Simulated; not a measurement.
```sh
dft run in.yaml --threads 2 --pin off --events-out ev --progress --plain --max-ram 5222MiB
```

```yaml
crystal:
  periodic: [false, false, false]
  atoms:
    - {symbol: Li, position_ang: [0.222015, -0.091637, -2.031228]}
    - {symbol: Se, position_ang: [-0.804354, 0.057480, 1.598986]}
    - {symbol: H, position_ang: [0.109473, -0.952724, 2.154195]}
    - {symbol: H, position_ang: [0.060213, 1.157352, 2.053582]}
basis:
  gaussian: {orbitals: "def2-TZVPPD.json"}
total_charge: 1
hamiltonian: {xc: pbe0, dispersion: d4}
output: {orbitals: {seedname: orbitals}}
```

Geometry: a pair of rigid molecules at a changed separation.

What structure does this define?

Formula H2LiSe(+). Its SMILES string is `[Li+].[SeH2]`. Judged by distances it falls into 2 fragments: Li, H2Se. Coordination: 1 Se bent.

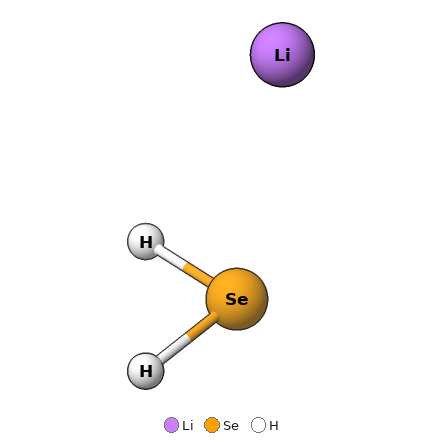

The PBE0-D4/def2-TZVPPD run behind this (4 atoms in its input) took 0.95 s on 2 threads of Arm Neoverse V2. The host was shared, so the time is rough. The program was a development build.
